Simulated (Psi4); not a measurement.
**Excited-state calculation, with input and output: AlClOF**

System: AlClOF, multiplicity 4, SMILES [O][Al]([F])[Cl].
Method: TDHF/pcSseg-1, UHF (Psi4 1.11).

The geometry is that of the parent species in another charge or spin state. The geometry comes from this level: PBE0-D4/def2-TZVP.

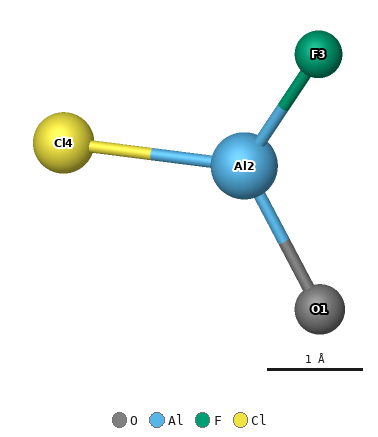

Figure 1. The structure (ball-and-stick view, seen at a tilt; atoms are numbered from 1 in the order of the input). Sticks mark near contacts. Bond lengths as drawn: Al–Cl 2.06 Å, Al–F 1.63 Å and Al–O 1.72 Å.

### Summary

- outcome: converged
- total energy: −875.574396 hartree
- basis functions: 82
- ⟨S²⟩: 3.761
- dipole moment: 3.94 D
- lowest excitation: 0.28 eV
- hardware: 1 thread of Intel Xeon @ 2.50GHz (Skylake/Cascade Lake), 176 GiB of memory available, shared host
- wall time: 8.1 s
- peak memory: 0.24 GiB

### The input (run.py)
```python
import psi4

psi4.set_memory('1600 MB')
psi4.set_num_threads(1)
psi4.set_output_file('alclfo.out', False)

mol = psi4.geometry("""
0 4
O      1.87706496     1.11815095     2.44681739
Al     0.11697405    -0.17990193     0.03155843
F      0.52553284    -3.15811030    -0.65932544
Cl    -2.41450307     2.10591079    -1.85741181
units bohr
symmetry c1
""")

psi4.set_options({
    'basis': 'pcSseg-1',
    'reference': 'uhf',
    'scf_type': 'df',
    'tdscf_states': 4,
    'tdscf_tda': False,
})

result, w = psi4.energy("td-hf", return_wfn=True)
print(f'td-hf energy: {result:.10f} Eh')
for k, v in sorted(psi4.core.scalar_variables().items()):
    print(f'{k:45s} {v:18.10f}')
```

Launched with:
```bash
python run.py
```

### What the program printed
```
Psi4 1.11 release

   => Loading Basis Set <=

    Name: PCSSEG-1
    Role: ORBITAL
    Keyword: BASIS

         ---------------------------------------------------------
                                   SCF
                              UHF Reference
                        1 Threads,   1525 MiB Core
         ---------------------------------------------------------

  ==> Geometry <==

    Molecular point group: c1
    Full point group: C1

    Geometry (in Bohr), charge = 0, multiplicity = 4:

       Center              X                  Y                   Z               Mass
    ------------   -----------------  -----------------  -----------------  -----------------
         O            2.302760285730     0.843012626296     2.833532119913    15.994914619570
         AL           0.542669375730    -0.455040253704     0.418273159913    26.981538530000
         F            0.951228165730    -3.433248623704    -0.272610710087    18.998403162730
         CL          -1.988807744270     1.830772466296    -1.470697080087    34.968852682000

  Running in c1 symmetry.

  Rotational constants: A =      0.23347  B =      0.10775  C =      0.07372 [cm^-1]
  Rotational constants: A =   6999.17390  B =   3230.22767  C =   2210.19041 [MHz]
  Nuclear repulsion =  186.705653578560344

  Charge       = 0
  Multiplicity = 4
  Electrons    = 47
  Nalpha       = 25
  Nbeta        = 22

  ==> Algorithm <==

  SCF Algorithm Type is DF.
  DIIS enabled.
  MOM disabled.
  Fractional occupation disabled.
  Guess Type is SAD.
  Energy threshold   = 1.00e-06
  Density threshold  = 1.00e-06
  Integral threshold = 1.00e-12

  ==> Primary Basis <==

  Basis Set: PCSSEG-1
    Blend: PCSSEG-1
    Number of shells: 34
    Number of basis functions: 82
    Number of Cartesian functions: 86
    Spherical Harmonics?: true
    Max angular momentum: 2

   => Loading Basis Set <=

    Name: (PCSSEG-1 AUX)
    Role: JKFIT
    Keyword: DF_BASIS_SCF

  ==> Integral Setup <==

  DFHelper Memory: AOs need 0.022 GiB; user supplied 1.118 GiB.
  SCF_SUBTYPE=INCORE selected. In-core MEM_DF algorithm will be used.
  Using in-core AOs.

  ==> MemDFJK: Density-Fitted J/K Matrices <==

    J tasked:                   Yes
    K tasked:                   Yes
    wK tasked:                   No
    Memory [MiB]:              1144
    Algorithm:                 Core
    Schwarz Cutoff:           1E-12
    Mask sparsity (%):       7.9120
    Fitting Condition:        1E-10

   => Auxiliary Basis Set <=

  Basis Set: (PCSSEG-1 AUX)
    Blend: DEF2-UNIVERSAL-JKFIT
    Number of shells: 126
    Number of basis functions: 410
    Number of Cartesian functions: 496
    Spherical Harmonics?: true
    Max angular momentum: 4

  Minimum eigenvalue in the overlap matrix is 3.0230961787E-02.
  Reciprocal condition number of the overlap matrix is 8.8995589583E-03.
    Using symmetric orthogonalization.

  ==> Pre-Iterations <==

  SCF Guess: Superposition of Atomic Densities via on-the-fly atomic UHF (no occupation information).

   -------------------------
    Irrep   Nso     Nmo
   -------------------------
     A         82      82
   -------------------------
    Total      82      82
   -------------------------

  ==> Iterations <==

                           Total Energy        Delta E     RMS |[F,P]|

   @DF-UHF iter SAD:  -874.39890880051564   -8.74399e+02   0.00000e+00
   @DF-UHF iter   1:  -874.80963056723112   -4.10722e-01   1.12354e-02 ADIIS/DIIS
   @DF-UHF iter   2:  -874.12751492809400    6.82116e-01   1.95769e-02 ADIIS/DIIS
   @DF-UHF iter   3:  -875.37064029658654   -1.24313e+00   6.36211e-03 ADIIS/DIIS
   @DF-UHF iter   4:  -875.50611167795023   -1.35471e-01   3.16817e-03 ADIIS/DIIS
   @DF-UHF iter   5:  -875.54762334580312   -4.15117e-02   1.73679e-03 ADIIS/DIIS
   @DF-UHF iter   6:  -875.56965525348824   -2.20319e-02   4.44746e-04 ADIIS/DIIS
   @DF-UHF iter   7:  -875.57300713873622   -3.35189e-03   1.98479e-04 ADIIS/DIIS
   @DF-UHF iter   8:  -875.57371861064246   -7.11472e-04   1.65530e-04 ADIIS/DIIS
   @DF-UHF iter   9:  -875.57403163700928   -3.13026e-04   6.09023e-05 DIIS
   @DF-UHF iter  10:  -875.57411187130867   -8.02343e-05   5.10304e-05 DIIS
   @DF-UHF iter  11:  -875.57420524333781   -9.33720e-05   4.09552e-05 DIIS
   @DF-UHF iter  12:  -875.57431640202708   -1.11159e-04   2.79008e-05 DIIS
   @DF-UHF iter  13:  -875.57438919113793   -7.27891e-05   1.08408e-05 DIIS
   @DF-UHF iter  14:  -875.57439534631692   -6.15518e-06   3.01759e-06 DIIS
   @DF-UHF iter  15:  -875.57439558286569   -2.36549e-07   1.01920e-06 DIIS
   @DF-UHF iter  16:  -875.57439559799536   -1.51297e-08   3.33101e-07 DIIS
  Energy and wave function converged.

  ==> Post-Iterations <==

   @Spin Contamination Metric:   1.086214698E-02
   @S^2 Expected:                3.750000000E+00
   @S^2 Observed:                3.760862147E+00
   @S   Expected:                1.500000000E+00
   @S   Observed:                1.500000000E+00

    Orbital Energies [Eh]
    ---------------------

    Alpha Occupied:

       1A   -104.832296     2A    -58.572346     3A    -26.251110
       4A    -20.902206     5A    -10.545539     6A     -8.027158
       7A     -8.023130     8A     -8.022669     9A     -4.975126
      10A     -3.298185    11A     -3.294622    12A     -3.292585
      13A     -1.654737    14A     -1.555604    15A     -1.090241
      16A     -0.910380    17A     -0.909518    18A     -0.867416
      19A     -0.688898    20A     -0.632676    21A     -0.626616
      22A     -0.555996    23A     -0.475706    24A     -0.474072
      25A     -0.200143

    Alpha Virtual:

      26A      0.027150    27A      0.129378    28A      0.140483
      29A      0.249873    30A      0.282497    31A      0.401145
      32A      0.408975    33A      0.588524    34A      0.639599
      35A      0.708860    36A      0.723816    37A      0.726542
      38A      0.780030    39A      0.815674    40A      0.865356
      41A      0.873094    42A      0.879221    43A      0.955595
      44A      0.975248    45A      0.990721    46A      1.045533
      47A      1.121700    48A      1.210100    49A      1.336120
      50A      1.340740    51A      1.386304    52A      1.525054
      53A      1.574059    54A      2.176389    55A      2.179148
      56A      2.254838    57A      2.320181    58A      2.342659
      59A      2.460185    60A      2.467407    61A      2.594510
      62A      2.801855    63A      2.820167    64A      2.884036
      65A      2.932820    66A      2.994247    67A      3.506296
      68A      4.261552    69A      4.272592    70A      4.356299
      71A      5.681678    72A      5.705843    73A      5.835711
      74A      7.651693    75A      7.678194    76A      7.727832
      77A     12.569414    78A     12.686048    79A     12.717132
      80A     20.369845    81A     20.377477    82A     20.437636

    Beta Occupied:

       1A   -104.830405     2A    -58.569169     3A    -26.248005
       4A    -20.813725     5A    -10.543262     6A     -8.022286
       7A     -8.022039     8A     -8.020819     9A     -4.968227
      10A     -3.296116    11A     -3.292461    12A     -3.288934
      13A     -1.545465    14A     -1.301944    15A     -1.075600
      16A     -0.765294    17A     -0.671903    18A     -0.627962
      19A     -0.627479    20A     -0.535805    21A     -0.472771
      22A     -0.470031

    Beta Virtual:

      23A     -0.090518    24A     -0.083318    25A      0.071884
      26A      0.118957    27A      0.165656    28A      0.189253
      29A      0.298480    30A      0.318206    31A      0.427147
      32A      0.448426    33A      0.612225    34A      0.686029
      35A      0.722800    36A      0.733025    37A      0.780417
      38A      0.804724    39A      0.854888    40A      0.903623
      41A      0.969619    42A      0.984846    43A      0.984916
      44A      1.018423    45A      1.021533    46A      1.076122
      47A      1.133218    48A      1.226963    49A      1.340636
      50A      1.357947    51A      1.395989    52A      1.534809
      53A      1.658799    54A      2.260843    55A      2.386650
      56A      2.400209    57A      2.401883    58A      2.438058
      59A      2.499296    60A      2.513796    61A      2.612731
      62A      2.811852    63A      2.820523    64A      2.935659
      65A      2.936419    66A      3.021099    67A      3.512173
      68A      4.262556    69A      4.275578    70A      4.363972
      71A      5.851163    72A      5.875100    73A      5.891489
      74A      7.651175    75A      7.680208    76A      7.734950
      77A     12.572245    78A     12.687268    79A     12.718231
      80A     20.370154    81A     20.378814    82A     20.441694

    Final Occupation by Irrep:
              A
    DOCC [    22 ]
    SOCC [     3 ]
    NA   [    25 ]
    NB   [    22 ]

  @DF-UHF Final Energy:  -875.57439559799536

   => Energetics <=

    Nuclear Repulsion Energy =            186.7056535785603444
    One-Electron Energy =               -1585.8714241141444745
    Two-Electron Energy =                 523.5913749375888528
    Total Energy =                       -875.5743955979953626

  UHF NO Occupations:
  HONO-2 :   23  A 1.0000000
  HONO-1 :   24  A 1.0000000
  HONO-0 :   25  A 1.0000000
  LUNO+0 :   26  A 0.0028050
  LUNO+1 :   27  A 0.0009240
  LUNO+2 :   28  A 0.0009006
  LUNO+3 :   29  A 0.0005362

Computation Completed

Properties will be evaluated at   0.000000,   0.000000,   0.000000 [a0]

Properties computed using the SCF density matrix

 Multipole Moments:

 ------------------------------------------------------------------------------------
     Multipole            Electronic (a.u.)      Nuclear  (a.u.)        Total (a.u.)
 ------------------------------------------------------------------------------------

 L = 1.  Multiply by 2.5417464519 to convert [e a0] to [Debye]
 Dipole X            :          0.6223744            0.2281060            0.8504804
 Dipole Y            :         -0.4623964            1.0524720            0.5900757
 Dipole Z            :          0.5028741            0.6504613            1.1533354
 Magnitude           :                                                    1.5497383

 ------------------------------------------------------------------------------------

	total time  =          2 seconds =       0.03 minutes

******************************************************************************************
**********                               WARNING                                **********
**********       The names of excited state variables changed between 1.5       **********
**********     and 1.6. For a quick solution, remove the symmetry specifier     **********
**********   from the variable name. For full details, see 'Notes on Psivars'   **********
**********                        in the documentation.                         **********
******************************************************************************************

         ---------------------------------------------------------
                         TDSCF excitation energies
         ---------------------------------------------------------

  ==> Options <==

     Residual threshold  : 1.0000e-04
     Initial guess       : denominators
     Reference           : UHF
     Solver type         : RPA (Hamiltonian)

  ==> Requested Excitations <==

      4 singlet states with A symmetry

  ==> Seeking the lowest 4 singlet states with A symmetry

                        Generalized Hamiltonian Solver

  ==> Options <==

    Max number of iterations        = 60
    Eigenvector tolerance           = 1.0000e-04
    Max number of expansion vectors = 800

  => Iterations <=
                              Max[D[value]]     Max[|R|]   # vectors
  HamiltonianSolver iter   1:   2.06333e-01  2.37293e-01     16
  HamiltonianSolver iter   2:   1.77297e-02  1.09644e-01     24
  HamiltonianSolver iter   3:   5.40641e-02  3.38797e-01     32
  HamiltonianSolver iter   4:   3.38083e-02  6.29338e-01     40
  HamiltonianSolver iter   5:   5.97178e-02  1.78327e-01     48
  HamiltonianSolver iter   6:   2.38783e-03  3.47892e-02     56
  HamiltonianSolver iter   7:   1.50535e-04  7.91499e-03     64
  HamiltonianSolver iter   8:   8.45787e-06  2.02432e-03     72
  HamiltonianSolver iter   9:   4.97900e-07  5.13147e-04     78
  HamiltonianSolver iter  10:   3.02169e-08  1.15038e-04     80
  HamiltonianSolver iter  11:   1.65810e-09  5.06435e-05     82      Converged

******************************************************************************************
**********                               WARNING                                **********
**********  Length-gauge rotatory strengths are **NOT** gauge-origin invariant  **********
******************************************************************************************

                                    Excitation Energy         Total Energy        Oscillator Strength             Rotatory Strength
     #   Sym: GS->ES (Trans)        au              eV              au          au (length)    au (velocity)    au (length)    au (velocity)
    ---- -------------------- --------------- --------------- --------------- --------------- --------------- --------------- ---------------
     1        A->A (1 A)       0.01030         0.28016        -875.56410       0.0492          0.1825         -0.0000         -0.0000
     2        A->A (1 A)       0.05256         1.43021        -875.52184       0.0006          0.0005          0.0000          0.0000
     3        A->A (1 A)       0.05637         1.53399        -875.51802       0.0005          0.0030          0.0000          0.0000
     4        A->A (1 A)       0.14023         3.81573        -875.43417       0.2647          0.1570         -0.0000         -0.0000

Contributing excitations and de-excitations
Only contributions with abs(coeff) > 1.00e-01 will be printed:

Excited State    1 (1 A):   0.01030 au   4425.45 nm f = 0.0492
Alpha orbitals:
  Sums of squares: Xssq =  1.317805e+00; Yssq =  3.448880e-01; Xssq - Yssq =  9.729174e-01
     25a (a) ->  26a (a)   -1.126829 (126.974%)
     25a (a) ->  30a (a)   -0.202420 ( 4.097%)
     25a (a) <-  26a (a)   -0.569515 (32.435%)
     25a (a) <-  30a (a)   -0.114173 ( 1.304%)
Beta orbitals:
  Sums of squares: Xssq =  7.058401e-02; Yssq =  4.350143e-02; Xssq - Yssq =  2.708258e-02
     16a (b) ->  23a (b)   -0.216927 ( 4.706%)
     16a (b) <-  23a (b)   -0.156259 ( 2.442%)

Excited State    2 (1 A):   0.05256 au   866.90 nm f = 0.0006
Alpha orbitals:
  Sums of squares: Xssq =  2.839983e-02; Yssq =  2.814100e-03; Xssq - Yssq =  2.558573e-02
     25a (a) ->  26a (a)    0.165012 ( 2.723%)
Beta orbitals:
  Sums of squares: Xssq =  9.779164e-01; Yssq =  3.502157e-03; Xssq - Yssq =  9.744143e-01
     16a (b) ->  23a (b)   -0.880697 (77.563%)
     16a (b) ->  26a (b)   -0.256899 ( 6.600%)
     16a (b) ->  44a (b)   -0.111145 ( 1.235%)
     17a (b) ->  23a (b)   -0.223462 ( 4.994%)
     20a (b) ->  23a (b)    0.189458 ( 3.589%)

Excited State    3 (1 A):   0.05637 au   808.25 nm f = 0.0005
Alpha orbitals:
  Sums of squares: Xssq =  3.071360e-03; Yssq =  1.386029e-03; Xssq - Yssq =  1.685330e-03
Beta orbitals:
  Sums of squares: Xssq =  1.002432e+00; Yssq =  4.117357e-03; Xssq - Yssq =  9.983147e-01
     16a (b) ->  24a (b)   -0.906800 (82.229%)
     16a (b) ->  28a (b)   -0.193938 ( 3.761%)
     16a (b) ->  45a (b)   -0.107308 ( 1.152%)
     17a (b) ->  24a (b)   -0.229180 ( 5.252%)
     20a (b) ->  24a (b)    0.192536 ( 3.707%)

Excited State    4 (1 A):   0.14023 au   324.93 nm f = 0.2647
Alpha orbitals:
  Sums of squares: Xssq =  9.983501e-01; Yssq =  2.748330e-03; Xssq - Yssq =  9.956018e-01
     25a (a) ->  27a (a)    0.957810 (91.740%)
     25a (a) ->  28a (a)   -0.234792 ( 5.513%)
     25a (a) ->  31a (a)    0.133787 ( 1.790%)
Beta orbitals:
  Sums of squares: Xssq =  6.157128e-03; Yssq =  1.758918e-03; Xssq - Yssq =  4.398210e-03

******************************************************************************************
**********                               WARNING                                **********
**********       The names of excited state variables changed between 1.5       **********
**********     and 1.6. For a quick solution, remove the symmetry specifier     **********
**********   from the variable name. For full details, see 'Notes on Psivars'   **********
**********                        in the documentation.                         **********
******************************************************************************************
```

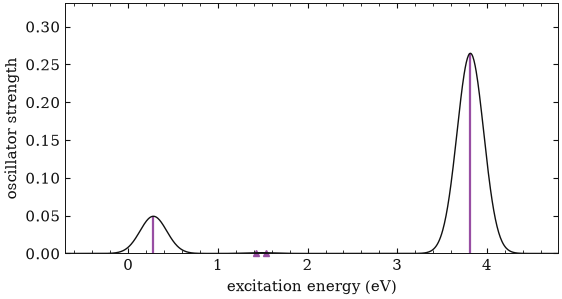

Figure 2. Computed excitations as sticks (degenerate states added up, dark ones marked on the axis), with a Gaussian envelope of 0.35 eV full width at half maximum, scaled to the tallest. Of the 4 states the lowest lies at 0.28 eV (f = 0.049); the strongest line is at 3.82 eV, or 325 nm (f = 0.265).
